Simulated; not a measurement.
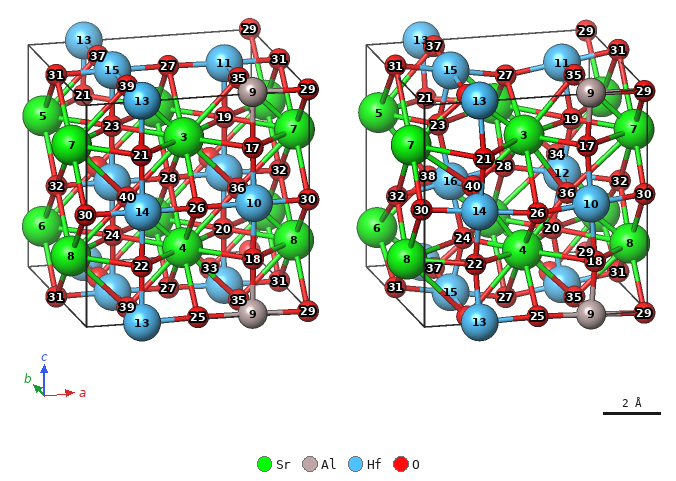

Two geometries of a defect cell of composition Sr8AlHf7O24, drawn at one scale. One is the start of a relaxation, the other its converged end. A ball-and-stick model of the cell of the calculation (origin shifted), seen slightly off an axis.

These are results of DFT, PBEsol, PAW, plane waves, not measurements. Set-up: plane-wave cutoff 420 eV; k-point mesh 1 × 1 × 1; mesh shifted by (0.25, 0.25, 0.25); collinear spin; atoms relaxed in a fixed cell; force threshold 0.03 eV/Å; at most 80 steps.

Question: Which of the two is the end point?

Answer: The right one is the relaxed one. The energy falls by 1.689 eV per cell of the calculation in 9 geometry steps. Largest force component: 1.6 eV/Å at the start, 0.011 eV/Å at the end. An O atom moves most: 0.51 Å along [0 1 1]. Largest moves by element: O 0.51 Å, Sr 0.18 Å, Al 0.05 Å, Hf 0.05 Å. The cell stays as it was. Among the contacts that change: O–Sr 2.840 → 3.488 Å, O–Sr 2.902 → 3.505 Å, O–Sr 2.889 → 3.488 Å, O–Sr 2.875 → 3.439 Å. Among the angles between lasting bonds that change: Hf–O–Hf 179.2° → 154.0°, Hf–O–Hf 179.1° → 154.7°, Hf–O–Hf 178.1° → 154.0°.

Limits of the set-up: the periodic images lie only 8.2 Å apart, so the values are limited by the cell's size.

Time and hardware: the PBEsol relaxation behind this (40 atoms in its input) needed 21 s of wall time on one NVIDIA GB300 GPU, with 8 threads of Arm Neoverse V2. Command: `dft run in.yaml --threads 8 --pin off --max-ram 118750MiB --runs-dir r --events-out ev --progress --plain --backend cuda --devices 0,`. The host was shared, so the time is rough. The program was a development build.
